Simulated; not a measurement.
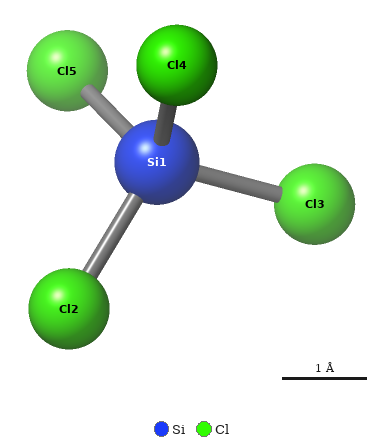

**Figure 1.** The input geometry (ball-and-stick view, seen at a tilt; atoms are numbered from 1 in the order of the input).

Molecular dynamics of SiCl4 (part 1 of 3)

SiCl4, computed with RKS B3LYP-D4/STO-3G.

It belongs to a series of runs on one base structure; here: dynamics from the start. Figures and captions count atoms from 1; the log counts them from 0 in places.

**The input**
```yaml
crystal:
  periodic: [false, false, false]
  atoms:
    - { symbol: Si, position_ang: [0.000481, 0.0, 0.000418] }
    - { symbol: Cl, position_ang: [0.000121, 0.0, 2.096033] }
    - { symbol: Cl, position_ang: [1.976336, 0.0, -0.697898] }
    - { symbol: Cl, position_ang: [-0.987369, 1.710997, -0.698226] }
    - { symbol: Cl, position_ang: [-0.987369, -1.710997, -0.698226] }
basis:
  gaussian: { orbitals: STO-3G }
hamiltonian:
  xc: b3lyp
  dispersion: d4
md:
  timestep: 1.0
  n_steps: 250
  ensemble: nvt_langevin
  temperature: 200.0
  initial_velocities: maxwell_boltzmann
  seed: 126515
  friction: 0.02
  temperature_schedule:
    - { n_steps: 62, end_temperature: 200.0 }
    - { n_steps: 188, end_temperature: 600.0 }
```

Command:
```bash
dft run input.yaml --threads 1 --pin off --max-ram 2048MiB --backend cpu --events-out ev --progress --plain --runs-dir out
```

**Log**
```
Engine: dft, x86_64-unknown-linux-gnu
Functional definition: B3LYP
  parameter a0 = 0.2
  parameter ax = 0.72
  parameter ac = 0.81
  exchange = (1 - a0 - ax)*slater_x + ax*b88_x + a0*exact_x
  correlation = (1 - ac)*vwn_rpa_c + ac*lyp_c
553 factors; integrals over basis functions are off by at most 5.8e-6 eV
mean field evaluation 1: about -57329.1116 eV, gradient 3.9e1 eV
mean field evaluation 2: about -57326.4344 eV, gradient 5.0e1 eV
mean field evaluation 4: about -57335.8940 eV, gradient 1.1e-1 eV
mean field evaluation 8: about -57335.8987 eV, gradient 3.6e-4 eV
mean field -57335.89869435 eV, -2107.0554133493 hartree, gradient 4.1e-5 eV, S^2 0.000000; 0 other end points of the search recorded, 0 dependent functions left out
the calculation of the forces begins
reference -57335.89888648 eV, -2107.0554204099 hartree; 41, 41 occupied and 4, 4 virtual orbitals, 553 factors
md step     0: t =     0.00 fs  T =   160.0 K (target 200.0 K)  F+E_penalty+E_count = -57336.33203128 eV  E_kin = 0.103408 eV  (18 SCF iters)
these checks for a lower state are left out or cut short: starts, cluster_reference, orbital_swaps, neighbouring_geometries, increment
553 factors; integrals over basis functions are off by at most 5.8e-6 eV
mean field evaluation 16: about -57335.8980 eV, gradient 6.5e-6 eV
mean field -57335.89797944 eV, -2107.0553870771 hartree, gradient 6.5e-6 eV, S^2 0.000000; 0 other end points of the search recorded, 0 dependent functions left out
the calculation of the forces begins
reference -57335.89817155 eV, -2107.0553941370 hartree; 41, 41 occupied and 4, 4 virtual orbitals, 553 factors
md step     1: t =     1.00 fs  T =   148.6 K (target 200.0 K)  F+E_penalty+E_count = -57336.33142014 eV  E_kin = 0.096038 eV  (17 SCF iters)
[... from here on the SCF iterations and repeated set-up lines of each step are left out, up to the last step ...]
md step     2: t =     2.00 fs  T =   141.4 K (target 200.0 K)  F+E_penalty+E_count = -57336.32955597 eV  E_kin = 0.091418 eV  (17 SCF iters)
md step     3: t =     3.00 fs  T =   164.2 K (target 200.0 K)  F+E_penalty+E_count = -57336.32644237 eV  E_kin = 0.106122 eV  (17 SCF iters)
md step     4: t =     4.00 fs  T =   165.1 K (target 200.0 K)  F+E_penalty+E_count = -57336.32219761 eV  E_kin = 0.106680 eV  (18 SCF iters)
md step     5: t =     5.00 fs  T =   157.0 K (target 200.0 K)  F+E_penalty+E_count = -57336.31696587 eV  E_kin = 0.101484 eV  (17 SCF iters)
md step     6: t =     6.00 fs  T =   138.4 K (target 200.0 K)  F+E_penalty+E_count = -57336.31127610 eV  E_kin = 0.089461 eV  (18 SCF iters)
md step     7: t =     7.00 fs  T =   136.1 K (target 200.0 K)  F+E_penalty+E_count = -57336.30588687 eV  E_kin = 0.087974 eV  (18 SCF iters)
md step     8: t =     8.00 fs  T =    97.9 K (target 200.0 K)  F+E_penalty+E_count = -57336.30091436 eV  E_kin = 0.063292 eV  (17 SCF iters)
md step     9: t =     9.00 fs  T =   137.2 K (target 200.0 K)  F+E_penalty+E_count = -57336.29581097 eV  E_kin = 0.088645 eV  (17 SCF iters)
md step    10: t =    10.00 fs  T =   125.3 K (target 200.0 K)  F+E_penalty+E_count = -57336.29136189 eV  E_kin = 0.081006 eV  (17 SCF iters)
md step    11: t =    11.00 fs  T =   103.1 K (target 200.0 K)  F+E_penalty+E_count = -57336.28865387 eV  E_kin = 0.066622 eV  (18 SCF iters)
md step    12: t =    12.00 fs  T =   126.8 K (target 200.0 K)  F+E_penalty+E_count = -57336.28739786 eV  E_kin = 0.081976 eV  (18 SCF iters)
md step    13: t =    13.00 fs  T =   114.9 K (target 200.0 K)  F+E_penalty+E_count = -57336.28737283 eV  E_kin = 0.074283 eV  (18 SCF iters)
md step    14: t =    14.00 fs  T =   104.4 K (target 200.0 K)  F+E_penalty+E_count = -57336.28756655 eV  E_kin = 0.067501 eV  (17 SCF iters)
md step    15: t =    15.00 fs  T =    78.9 K (target 200.0 K)  F+E_penalty+E_count = -57336.28778495 eV  E_kin = 0.051021 eV  (18 SCF iters)
md step    16: t =    16.00 fs  T =    97.2 K (target 200.0 K)  F+E_penalty+E_count = -57336.28765311 eV  E_kin = 0.062811 eV  (18 SCF iters)
md step    17: t =    17.00 fs  T =   103.5 K (target 200.0 K)  F+E_penalty+E_count = -57336.28685924 eV  E_kin = 0.066913 eV  (17 SCF iters)
md step    18: t =    18.00 fs  T =    94.1 K (target 200.0 K)  F+E_penalty+E_count = -57336.28646097 eV  E_kin = 0.060839 eV  (18 SCF iters)
md step    19: t =    19.00 fs  T =   104.4 K (target 200.0 K)  F+E_penalty+E_count = -57336.28698625 eV  E_kin = 0.067502 eV  (18 SCF iters)
md step    20: t =    20.00 fs  T =   106.2 K (target 200.0 K)  F+E_penalty+E_count = -57336.28771220 eV  E_kin = 0.068637 eV  (20 SCF iters)
md step    21: t =    21.00 fs  T =   117.9 K (target 200.0 K)  F+E_penalty+E_count = -57336.28827395 eV  E_kin = 0.076185 eV  (17 SCF iters)
md step    22: t =    22.00 fs  T =   156.6 K (target 200.0 K)  F+E_penalty+E_count = -57336.28870929 eV  E_kin = 0.101221 eV  (18 SCF iters)
md step    23: t =    23.00 fs  T =   150.8 K (target 200.0 K)  F+E_penalty+E_count = -57336.28870200 eV  E_kin = 0.097459 eV  (18 SCF iters)
md step    24: t =    24.00 fs  T =   141.5 K (target 200.0 K)  F+E_penalty+E_count = -57336.28791800 eV  E_kin = 0.091443 eV  (18 SCF iters)
md step    25: t =    25.00 fs  T =   127.6 K (target 200.0 K)  F+E_penalty+E_count = -57336.28692472 eV  E_kin = 0.082478 eV  (18 SCF iters)
md step    26: t =    26.00 fs  T =   126.4 K (target 200.0 K)  F+E_penalty+E_count = -57336.28678802 eV  E_kin = 0.081693 eV  (17 SCF iters)
md step    27: t =    27.00 fs  T =   146.7 K (target 200.0 K)  F+E_penalty+E_count = -57336.28771521 eV  E_kin = 0.094833 eV  (18 SCF iters)
md step    28: t =    28.00 fs  T =   148.9 K (target 200.0 K)  F+E_penalty+E_count = -57336.28923259 eV  E_kin = 0.096223 eV  (18 SCF iters)
md step    29: t =    29.00 fs  T =   143.6 K (target 200.0 K)  F+E_penalty+E_count = -57336.29066742 eV  E_kin = 0.092805 eV  (18 SCF iters)
md step    30: t =    30.00 fs  T =   154.5 K (target 200.0 K)  F+E_penalty+E_count = -57336.29188886 eV  E_kin = 0.099825 eV  (18 SCF iters)
md step    31: t =    31.00 fs  T =   162.5 K (target 200.0 K)  F+E_penalty+E_count = -57336.29345708 eV  E_kin = 0.105037 eV  (18 SCF iters)
md step    32: t =    32.00 fs  T =   218.1 K (target 200.0 K)  F+E_penalty+E_count = -57336.29485375 eV  E_kin = 0.140980 eV  (18 SCF iters)
md step    33: t =    33.00 fs  T =   187.1 K (target 200.0 K)  F+E_penalty+E_count = -57336.29570281 eV  E_kin = 0.120923 eV  (18 SCF iters)
md step    34: t =    34.00 fs  T =   170.9 K (target 200.0 K)  F+E_penalty+E_count = -57336.29607022 eV  E_kin = 0.110451 eV  (18 SCF iters)
md step    35: t =    35.00 fs  T =   158.8 K (target 200.0 K)  F+E_penalty+E_count = -57336.29539877 eV  E_kin = 0.102632 eV  (18 SCF iters)
md step    36: t =    36.00 fs  T =   151.5 K (target 200.0 K)  F+E_penalty+E_count = -57336.29442078 eV  E_kin = 0.097923 eV  (17 SCF iters)
md step    37: t =    37.00 fs  T =   129.3 K (target 200.0 K)  F+E_penalty+E_count = -57336.29360627 eV  E_kin = 0.083579 eV  (17 SCF iters)
md step    38: t =    38.00 fs  T =   126.7 K (target 200.0 K)  F+E_penalty+E_count = -57336.29322412 eV  E_kin = 0.081880 eV  (18 SCF iters)
md step    39: t =    39.00 fs  T =   161.9 K (target 200.0 K)  F+E_penalty+E_count = -57336.29341221 eV  E_kin = 0.104654 eV  (17 SCF iters)
md step    40: t =    40.00 fs  T =   161.2 K (target 200.0 K)  F+E_penalty+E_count = -57336.29316083 eV  E_kin = 0.104172 eV  (18 SCF iters)
md step    41: t =    41.00 fs  T =   162.3 K (target 200.0 K)  F+E_penalty+E_count = -57336.29230385 eV  E_kin = 0.104920 eV  (18 SCF iters)
md step    42: t =    42.00 fs  T =   140.8 K (target 200.0 K)  F+E_penalty+E_count = -57336.29035173 eV  E_kin = 0.091003 eV  (18 SCF iters)
md step    43: t =    43.00 fs  T =   118.1 K (target 200.0 K)  F+E_penalty+E_count = -57336.28727731 eV  E_kin = 0.076335 eV  (18 SCF iters)
md step    44: t =    44.00 fs  T =   127.9 K (target 200.0 K)  F+E_penalty+E_count = -57336.28356525 eV  E_kin = 0.082666 eV  (17 SCF iters)
md step    45: t =    45.00 fs  T =   131.4 K (target 200.0 K)  F+E_penalty+E_count = -57336.27879402 eV  E_kin = 0.084914 eV  (18 SCF iters)
md step    46: t =    46.00 fs  T =   152.3 K (target 200.0 K)  F+E_penalty+E_count = -57336.27324271 eV  E_kin = 0.098420 eV  (18 SCF iters)
md step    47: t =    47.00 fs  T =   134.3 K (target 200.0 K)  F+E_penalty+E_count = -57336.26735251 eV  E_kin = 0.086821 eV  (18 SCF iters)
md step    48: t =    48.00 fs  T =   140.2 K (target 200.0 K)  F+E_penalty+E_count = -57336.26104734 eV  E_kin = 0.090617 eV  (18 SCF iters)
md step    49: t =    49.00 fs  T =   106.2 K (target 200.0 K)  F+E_penalty+E_count = -57336.25466336 eV  E_kin = 0.068631 eV  (18 SCF iters)
md step    50: t =    50.00 fs  T =   125.0 K (target 200.0 K)  F+E_penalty+E_count = -57336.24925238 eV  E_kin = 0.080801 eV  (18 SCF iters)
md step    51: t =    51.00 fs  T =   120.3 K (target 200.0 K)  F+E_penalty+E_count = -57336.24560161 eV  E_kin = 0.077775 eV  (17 SCF iters)
md step    52: t =    52.00 fs  T =   123.1 K (target 200.0 K)  F+E_penalty+E_count = -57336.24467933 eV  E_kin = 0.079568 eV  (17 SCF iters)
md step    53: t =    53.00 fs  T =   164.3 K (target 200.0 K)  F+E_penalty+E_count = -57336.24519666 eV  E_kin = 0.106173 eV  (17 SCF iters)
md step    54: t =    54.00 fs  T =   176.2 K (target 200.0 K)  F+E_penalty+E_count = -57336.24539319 eV  E_kin = 0.113883 eV  (17 SCF iters)
md step    55: t =    55.00 fs  T =   172.9 K (target 200.0 K)  F+E_penalty+E_count = -57336.24534049 eV  E_kin = 0.111755 eV  (17 SCF iters)
md step    56: t =    56.00 fs  T =   169.0 K (target 200.0 K)  F+E_penalty+E_count = -57336.24557357 eV  E_kin = 0.109202 eV  (18 SCF iters)
md step    57: t =    57.00 fs  T =   180.8 K (target 200.0 K)  F+E_penalty+E_count = -57336.24703711 eV  E_kin = 0.116824 eV  (15 SCF iters)
md step    58: t =    58.00 fs  T =   155.9 K (target 200.0 K)  F+E_penalty+E_count = -57336.24880020 eV  E_kin = 0.100768 eV  (15 SCF iters)
md step    59: t =    59.00 fs  T =   182.3 K (target 200.0 K)  F+E_penalty+E_count = -57336.25095888 eV  E_kin = 0.117794 eV  (18 SCF iters)
md step    60: t =    60.00 fs  T =   163.7 K (target 200.0 K)  F+E_penalty+E_count = -57336.25344548 eV  E_kin = 0.105817 eV  (18 SCF iters)
md step    61: t =    61.00 fs  T =   166.8 K (target 200.0 K)  F+E_penalty+E_count = -57336.25596757 eV  E_kin = 0.107787 eV  (17 SCF iters)
md step    62: t =    62.00 fs  T =   184.8 K (target 200.0 K)  F+E_penalty+E_count = -57336.25862013 eV  E_kin = 0.119429 eV  (18 SCF iters)
md step    63: t =    63.00 fs  T =   206.8 K (target 201.1 K)  F+E_penalty+E_count = -57336.26071907 eV  E_kin = 0.133631 eV  (18 SCF iters)
md step    64: t =    64.00 fs  T =   220.4 K (target 203.2 K)  F+E_penalty+E_count = -57336.26266752 eV  E_kin = 0.142437 eV  (19 SCF iters)
md step    65: t =    65.00 fs  T =   227.4 K (target 205.3 K)  F+E_penalty+E_count = -57336.26431463 eV  E_kin = 0.146992 eV  (21 SCF iters)
md step    66: t =    66.00 fs  T =   173.4 K (target 207.4 K)  F+E_penalty+E_count = -57336.26453705 eV  E_kin = 0.112066 eV  (18 SCF iters)
md step    67: t =    67.00 fs  T =   170.6 K (target 209.6 K)  F+E_penalty+E_count = -57336.26416940 eV  E_kin = 0.110250 eV  (18 SCF iters)
md step    68: t =    68.00 fs  T =   174.8 K (target 211.7 K)  F+E_penalty+E_count = -57336.26340779 eV  E_kin = 0.112983 eV  (18 SCF iters)
md step    69: t =    69.00 fs  T =   173.9 K (target 213.8 K)  F+E_penalty+E_count = -57336.26166326 eV  E_kin = 0.112387 eV  (18 SCF iters)
md step    70: t =    70.00 fs  T =   181.5 K (target 216.0 K)  F+E_penalty+E_count = -57336.25927578 eV  E_kin = 0.117275 eV  (18 SCF iters)
md step    71: t =    71.00 fs  T =   172.8 K (target 218.1 K)  F+E_penalty+E_count = -57336.25659822 eV  E_kin = 0.111683 eV  (18 SCF iters)
md step    72: t =    72.00 fs  T =   224.4 K (target 220.2 K)  F+E_penalty+E_count = -57336.25359827 eV  E_kin = 0.145059 eV  (18 SCF iters)
md step    73: t =    73.00 fs  T =   213.0 K (target 222.3 K)  F+E_penalty+E_count = -57336.24966851 eV  E_kin = 0.137689 eV  (17 SCF iters)
md step    74: t =    74.00 fs  T =   164.5 K (target 224.5 K)  F+E_penalty+E_count = -57336.24543463 eV  E_kin = 0.106328 eV  (18 SCF iters)
md step    75: t =    75.00 fs  T =   158.3 K (target 226.6 K)  F+E_penalty+E_count = -57336.24143582 eV  E_kin = 0.102309 eV  (18 SCF iters)
md step    76: t =    76.00 fs  T =   179.6 K (target 228.7 K)  F+E_penalty+E_count = -57336.23763560 eV  E_kin = 0.116059 eV  (18 SCF iters)
md step    77: t =    77.00 fs  T =   159.6 K (target 230.9 K)  F+E_penalty+E_count = -57336.23476465 eV  E_kin = 0.103150 eV  (18 SCF iters)
md step    78: t =    78.00 fs  T =   184.9 K (target 233.0 K)  F+E_penalty+E_count = -57336.23325505 eV  E_kin = 0.119474 eV  (18 SCF iters)
md step    79: t =    79.00 fs  T =   147.7 K (target 235.1 K)  F+E_penalty+E_count = -57336.23178239 eV  E_kin = 0.095477 eV  (18 SCF iters)
md step    80: t =    80.00 fs  T =   115.3 K (target 237.2 K)  F+E_penalty+E_count = -57336.22928330 eV  E_kin = 0.074490 eV  (18 SCF iters)
md step    81: t =    81.00 fs  T =   112.7 K (target 239.4 K)  F+E_penalty+E_count = -57336.22600247 eV  E_kin = 0.072823 eV  (18 SCF iters)
md step    82: t =    82.00 fs  T =   107.1 K (target 241.5 K)  F+E_penalty+E_count = -57336.22274601 eV  E_kin = 0.069210 eV  (18 SCF iters)
md step    83: t =    83.00 fs  T =    81.9 K (target 243.6 K)  F+E_penalty+E_count = -57336.21989785 eV  E_kin = 0.052949 eV  (18 SCF iters)
md step    84: t =    84.00 fs  T =    82.1 K (target 245.7 K)  F+E_penalty+E_count = -57336.21832244 eV  E_kin = 0.053053 eV  (18 SCF iters)
md step    85: t =    85.00 fs  T =    80.3 K (target 247.9 K)  F+E_penalty+E_count = -57336.21859314 eV  E_kin = 0.051891 eV  (20 SCF iters)
md step    86: t =    86.00 fs  T =    90.5 K (target 250.0 K)  F+E_penalty+E_count = -57336.22002405 eV  E_kin = 0.058517 eV  (18 SCF iters)
md step    87: t =    87.00 fs  T =   107.4 K (target 252.1 K)  F+E_penalty+E_count = -57336.22202168 eV  E_kin = 0.069381 eV  (18 SCF iters)
md step    88: t =    88.00 fs  T =   124.5 K (target 254.3 K)  F+E_penalty+E_count = -57336.22404791 eV  E_kin = 0.080455 eV  (18 SCF iters)
md step    89: t =    89.00 fs  T =   127.6 K (target 256.4 K)  F+E_penalty+E_count = -57336.22516963 eV  E_kin = 0.082475 eV  (18 SCF iters)
md step    90: t =    90.00 fs  T =    95.7 K (target 258.5 K)  F+E_penalty+E_count = -57336.22584158 eV  E_kin = 0.061846 eV  (18 SCF iters)
md step    91: t =    91.00 fs  T =    96.3 K (target 260.6 K)  F+E_penalty+E_count = -57336.22677640 eV  E_kin = 0.062207 eV  (18 SCF iters)
md step    92: t =    92.00 fs  T =   112.4 K (target 262.8 K)  F+E_penalty+E_count = -57336.22772663 eV  E_kin = 0.072638 eV  (18 SCF iters)
md step    93: t =    93.00 fs  T =   100.1 K (target 264.9 K)  F+E_penalty+E_count = -57336.22903526 eV  E_kin = 0.064672 eV  (18 SCF iters)
md step    94: t =    94.00 fs  T =   107.6 K (target 267.0 K)  F+E_penalty+E_count = -57336.22996730 eV  E_kin = 0.069539 eV  (18 SCF iters)
md step    95: t =    95.00 fs  T =   117.6 K (target 269.1 K)  F+E_penalty+E_count = -57336.23046583 eV  E_kin = 0.076034 eV  (18 SCF iters)
md step    96: t =    96.00 fs  T =   108.3 K (target 271.3 K)  F+E_penalty+E_count = -57336.23145417 eV  E_kin = 0.070010 eV  (18 SCF iters)
md step    97: t =    97.00 fs  T =   117.1 K (target 273.4 K)  F+E_penalty+E_count = -57336.23319250 eV  E_kin = 0.075680 eV  (18 SCF iters)
md step    98: t =    98.00 fs  T =   151.5 K (target 275.5 K)  F+E_penalty+E_count = -57336.23555394 eV  E_kin = 0.097927 eV  (18 SCF iters)
md step    99: t =    99.00 fs  T =   145.1 K (target 277.7 K)  F+E_penalty+E_count = -57336.23765375 eV  E_kin = 0.093796 eV  (18 SCF iters)
md step   100: t =   100.00 fs  T =   169.8 K (target 279.8 K)  F+E_penalty+E_count = -57336.23906393 eV  E_kin = 0.109716 eV  (18 SCF iters)
md step   101: t =   101.00 fs  T =   177.0 K (target 281.9 K)  F+E_penalty+E_count = -57336.23973572 eV  E_kin = 0.114364 eV  (18 SCF iters)
md step   102: t =   102.00 fs  T =   213.9 K (target 284.0 K)  F+E_penalty+E_count = -57336.23874779 eV  E_kin = 0.138245 eV  (21 SCF iters)
md step   103: t =   103.00 fs  T =   243.0 K (target 286.2 K)  F+E_penalty+E_count = -57336.23610886 eV  E_kin = 0.157058 eV  (21 SCF iters)
md step   104: t =   104.00 fs  T =   239.3 K (target 288.3 K)  F+E_penalty+E_count = -57336.23255623 eV  E_kin = 0.154671 eV  (20 SCF iters)
md step   105: t =   105.00 fs  T =   288.7 K (target 290.4 K)  F+E_penalty+E_count = -57336.22812313 eV  E_kin = 0.186577 eV  (21 SCF iters)
md step   106: t =   106.00 fs  T =   210.8 K (target 292.6 K)  F+E_penalty+E_count = -57336.22339616 eV  E_kin = 0.136262 eV  (18 SCF iters)
md step   107: t =   107.00 fs  T =   248.0 K (target 294.7 K)  F+E_penalty+E_count = -57336.21989062 eV  E_kin = 0.160298 eV  (19 SCF iters)
md step   108: t =   108.00 fs  T =   220.7 K (target 296.8 K)  F+E_penalty+E_count = -57336.21616942 eV  E_kin = 0.142648 eV  (18 SCF iters)
md step   109: t =   109.00 fs  T =   220.5 K (target 298.9 K)  F+E_penalty+E_count = -57336.21143972 eV  E_kin = 0.142526 eV  (18 SCF iters)
```

The B3LYP-D4/STO-3G dynamics run behind this (5 atoms in its input) took 6 min of wall time on one thread of Intel Xeon Platinum 8488C (Sapphire Rapids), with a peak memory of 0.14 GiB. The host was shared with other jobs. The program was a development build.
